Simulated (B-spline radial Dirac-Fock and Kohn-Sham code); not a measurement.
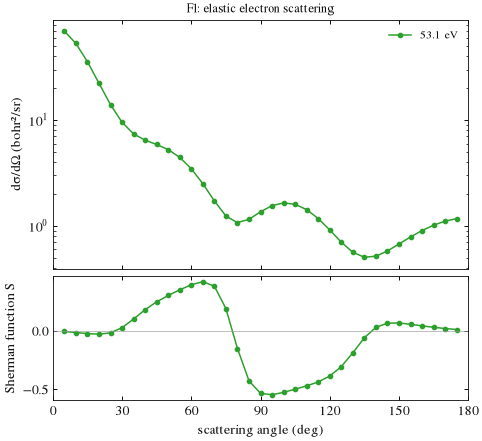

Differential cross section for elastic electron scattering and the Sherman function against angle at 53.1 eV, computed at the marked angles. The figure is for neutral flerovium. The calculation used Dirac partial waves in the static Dirac–Fock field with Furness–McCarthy exchange, no polarisation or absorption (a B-spline radial code).

> How polarised can the scattered electrons become at 53.1 eV?

The Sherman function reaches −0.55 near 95° on this grid. Near a deep minimum it can peak far higher between the marked angles.
